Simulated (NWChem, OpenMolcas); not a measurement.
## CH2BCl2F (SMILES FB(Cl)CCl): methods side by side

CH2BCl2F has 7 atoms, charge 0, and is taken as a singlet. As SMILES, `FB(Cl)CCl`. The shape is that of a PBE0-D4/def2-TZVP optimisation. This is one conformer, not always the lowest.

Quantity: the HOMO–LUMO gap, in eV. The values are calculated.

```csv
level,kind,program,value (eV),CPU time
HF/6-31G* (spherical functions),Hartree–Fock,OpenMolcas,14.87,–
BLYP/6-31G* (spherical functions),GGA,OpenMolcas,5.04,–
revPBE/6-31G* (spherical functions),GGA,OpenMolcas,5.06,–
M06-L/6-31G* (spherical functions),meta-GGA,OpenMolcas,5.67,–
B3LYP/6-31G* (spherical functions),global hybrid,NWChem,6.97,33 s
BHLYP/6-31G* (spherical functions),global hybrid,OpenMolcas,9.91,–
B3LYP/6-31G* (Cartesian functions),global hybrid,NWChem,6.97,36 s
B2PLYP/6-31G* (spherical functions),double hybrid,OpenMolcas,10.22,–
```

The values span 5.04 to 14.87 eV. Orbital gaps aren't excitation energies, and those of double hybrids come from the SCF part alone; they tend to grow with the share of exact exchange. Times are those of the runs behind each value, whatever else they computed, on shared processors of several kinds: orders of magnitude only.

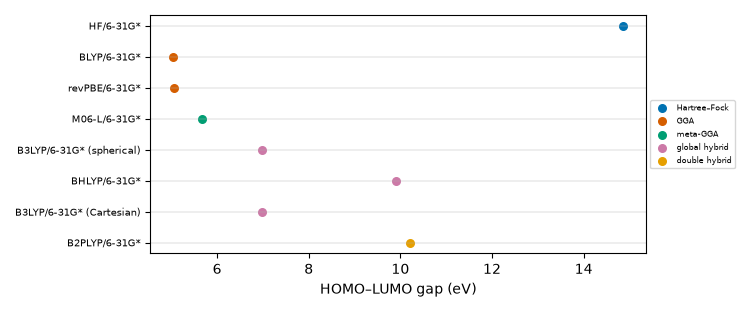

The values of the table, level by level.

Hardware for the timed runs behind this: one thread of Arm Neoverse V1 or Intel Xeon Platinum 8488C (Sapphire Rapids). The hosts were shared with other jobs.
